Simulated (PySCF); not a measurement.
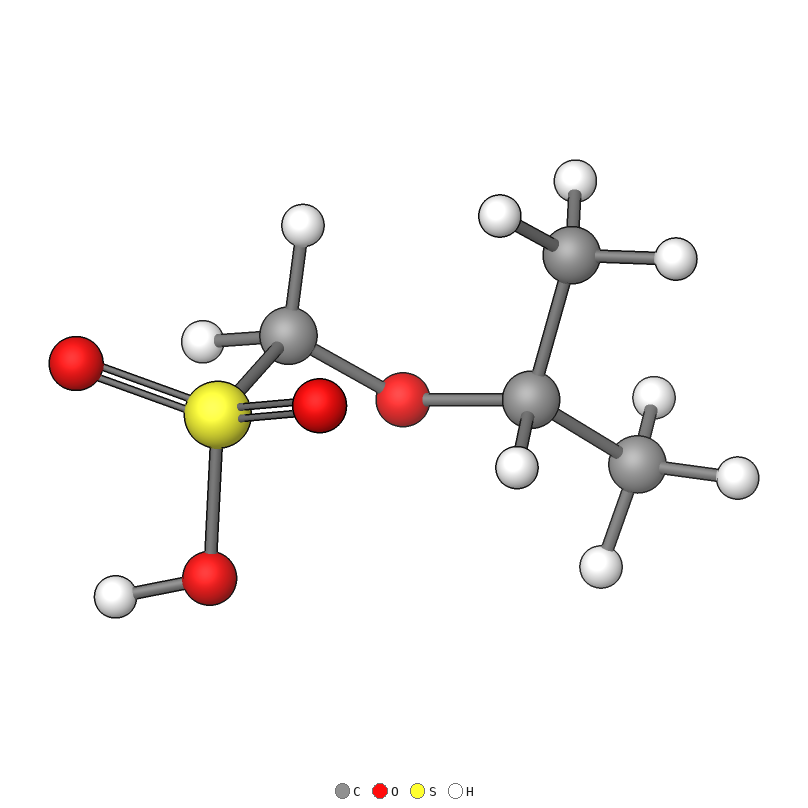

Double and triple bonds are drawn as two and three sticks.

Description:

It has 19 atoms: 4 carbon, 10 hydrogen, 4 oxygen and 1 sulfur (C4H10O4S). SMILES: `CC(C)OCS(=O)(=O)O`. It has no ring. Among its groups: ether. This geometry has C1 symmetry. Coordination: 4 C tetrahedral; 2 O bent; 1 S tetrahedral.

The parts below concern this one geometry. Atoms keep their numbers from picture to picture. Computed geometry: PBE0-D3(BJ)/def2-SVP optimisation. No frequency run is at hand to confirm it as a minimum.

### Electronic properties

No frequency run is at hand to confirm it as a minimum. Level of theory: PBE0/pcSseg-1 in dichloromethane (IEF-PCM) (PySCF 2.14.0).

Predict the main results.

- dipole moment: 3.54 D
- HOMO energy (Kohn–Sham orbital): −7.87 eV
- LUMO energy (Kohn–Sham orbital): 0.95 eV
- HOMO–LUMO gap: 8.82 eV

### Bond orders

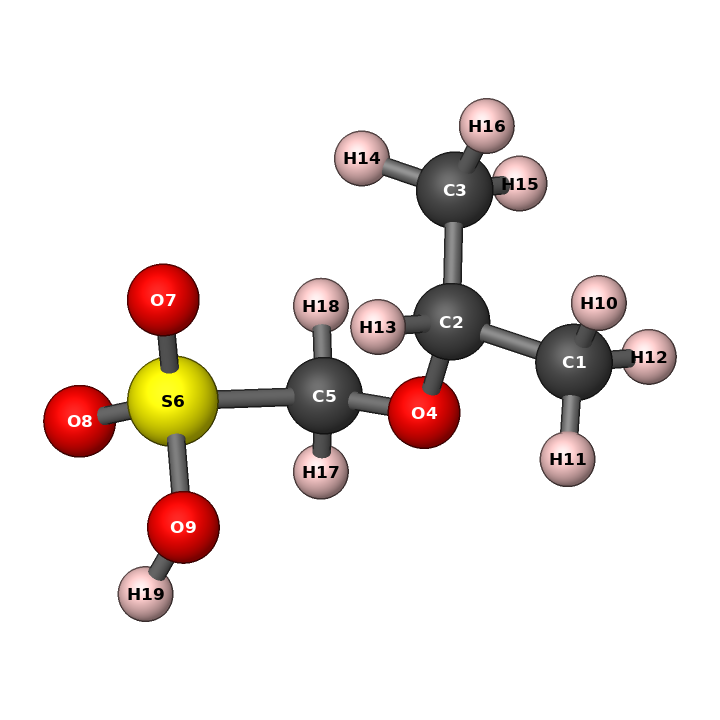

Every bond is drawn as one stick. No frequency run is at hand to confirm it as a minimum. Method: PBE0/pcSseg-1 in cyclohexane (IEF-PCM) (PySCF 2.14.0).

List the Mayer bond orders of C1–C2, C2–C3, C2–O4, O4–C5, C5–S6, S6–O7, S6–O8, S6–O9 (bonds between heavy atoms, one of each equivalent set).

| bond | Mayer order | length (Å) |
| --- | --- | --- |
| C1–C2 | 1.05 | 1.512 |
| C2–C3 | 1.04 | 1.517 |
| C2–O4 | 0.84 | 1.437 |
| O4–C5 | 1.01 | 1.361 |
| C5–S6 | 0.86 | 1.822 |
| S6–O7 | 1.74 | 1.448 |
| S6–O8 | 1.73 | 1.453 |
| S6–O9 | 0.94 | 1.622 |

### NMR shielding

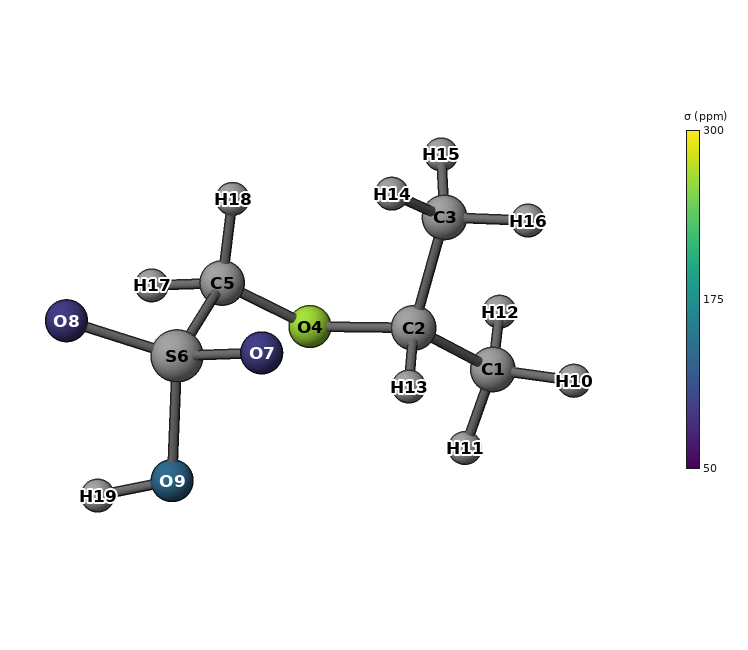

Atoms are coloured by their isotropic NMR shieldings (O only, the others grey). No frequency run is at hand to confirm it as a minimum. Properties computed with GIAO PBE0/pcSseg-1 NMR shielding, non-relativistic, IEF-PCM cyclohexane (PySCF 2.14.0).

Question: Which O atom is the most shielded (lowest chemical shift)?

Answer: O4 (263.9 ppm).

Question: Which O atom is the least shielded (highest chemical shift)?

Answer: O8 (93.9 ppm).

Question: How wide is the range of O shifts?

Answer: 170.0 ppm.

Give the isotropic NMR shieldings of the O atoms atom by atom.

```json
{"atom": "O4", "σ (ppm)": "263.9"}
{"atom": "O7", "σ (ppm)": "96.2"}
{"atom": "O8", "σ (ppm)": "93.9"}
{"atom": "O9", "σ (ppm)": "135.7"}
```

Wall time of the runs with 19 atoms in the input: PBE0/pcSseg-1 NMR shielding (2 runs), 90 to 93 s each; PBE0-D3(BJ)/def2-SVP geometry optimisation, 14 min. They ran on one thread (processor not recorded). The times give a sense of scale, and aren't a controlled comparison.
